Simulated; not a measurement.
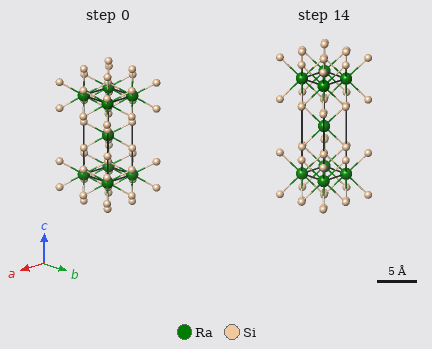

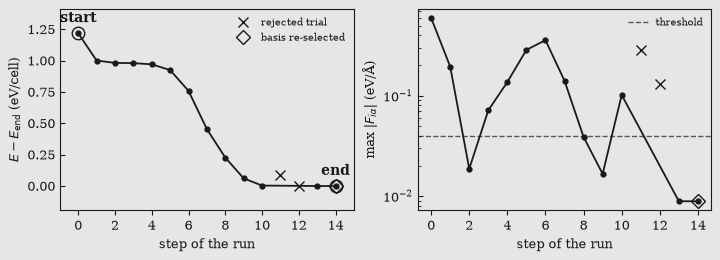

First and last geometry of a relaxation of solid RaSi2 (built on the MoSi2 type) (coarse preliminary run), with the history of the run. The picture is a ball-and-stick view of the conventional cell (2 times the calculation's cell), seen from a free direction. Lengths and directions refer to the drawn axes.

Theory: DFT PBEsol, scalar-relativistic, plane waves, PAW.

Input
```yaml
crystal:
  lattice:
    - [-2.2166047063, 2.2166047063, 5.4252340364]
    - [2.2166047063, -2.2166047063, 5.4252340364]
    - [2.2166047063, 2.2166047063, -5.4252340364]
  atoms:
    - { symbol: Ra, position: [0.0, 0.0, 0.0] }
    - { symbol: Si, position: [0.3353, 0.3353, 0.0] }
    - { symbol: Si, position: [0.6647, 0.6647, 0.0] }
basis:
  ecutwfc: 600
  ecutrho_ratio: 5
kpoints:
  mp_grid: { grid: [6, 6, 6] }
hamiltonian:
  xc: pbesol
scf:
  occupations: { method: gaussian, width: 0.05 }
output:
  forces: true
  stress: true
  eigenvalues: true
relax:
  f_tol: 0.04
  max_steps: 40
  cell: { stress_tol: 0.4, fix: [volume] }
```

Run as
```bash
dft run input.yaml --threads 4 --pin off --max-ram 4096MiB --backend cpu --events-out ev --progress --plain --runs-dir out
```

Question: Did the run converge, and what did it change?

Answer: It converged. After 11 accepted moves (14 points after the start) the energy has fallen by 1.219 eV per cell of the calculation. Largest force component: 0.6 eV/Å at the start, 0.0089 eV/Å at the end. The pressure goes from −5.58 to −9.00 GPa. The line search rejected the trial steps at points 11, 12 of the run, counted from 0. The SCF was repeated once at an unchanged geometry on a basis and grid sized afresh for the cell, which shifted the energy by 0.1 meV per cell of the calculation at most. The largest moves relative to the cell, 0.72 Å, are those of Si2 and Si3. Si2 goes along −c. Ra stays in place. The drawn cell changes at constant volume: a = b 4.433 → 4.038 Å (−8.9 %), c 10.850 → 13.077 Å (+20.5 %). Near-neighbour distances that change, for instance: Si2–Si3 3.640 → 2.963 Å, Ra1–Si2 3.608 → 4.051 Å, Ra1–Si2 (another image) 3.638 → 3.664 Å. Among the angles between lasting bonds that change: Ra1–Si2–Ra1 120.6° → 89.6°, Ra1–Si2–Ra1 75.8° → 59.8°, Ra1–Si2–Ra1 119.7° → 135.2°. The space group stays I4/mmm (No. 139).

| step | E − E(0), meV/atom | largest force component, eV/Å | pressure, GPa | note |
| --- | --- | --- | --- | --- |
| 0 | 0.00 | 0.5951 | -5.58 |  |
| 1 | -72.67 | 0.1949 | -5.73 |  |
| 2 | -79.00 | 0.0187 | -5.55 |  |
| 3 | -79.56 | 0.0715 | -5.58 |  |
| 4 | -82.78 | 0.1367 | -5.60 |  |
| 5 | -98.05 | 0.2859 | -5.70 |  |
| 6 | -153.39 | 0.3573 | -6.12 |  |
| 7 | -255.22 | 0.1407 | -6.80 |  |
| 8 | -330.69 | 0.0388 | -7.67 |  |
| 9 | -386.04 | 0.0166 | -8.61 |  |
| 10 | -405.18 | 0.1015 | -9.04 |  |
| 11 | -378.27 | 0.2825 | -8.18 | rejected |
| 12 | -405.09 | 0.1318 | -8.92 | rejected |
| 13 | -406.34 | 0.0089 | -9.00 |  |
| 14 | -406.38 | 0.0089 | -9.00 | same geometry, new basis |

A run of the PBEsol fixed-volume relaxation behind this (3 atoms in its input) took 64 s (wall time) on 4 threads of Arm Neoverse N1, with a peak memory of 0.78 GiB. The host was shared with other jobs. The program was a development build.
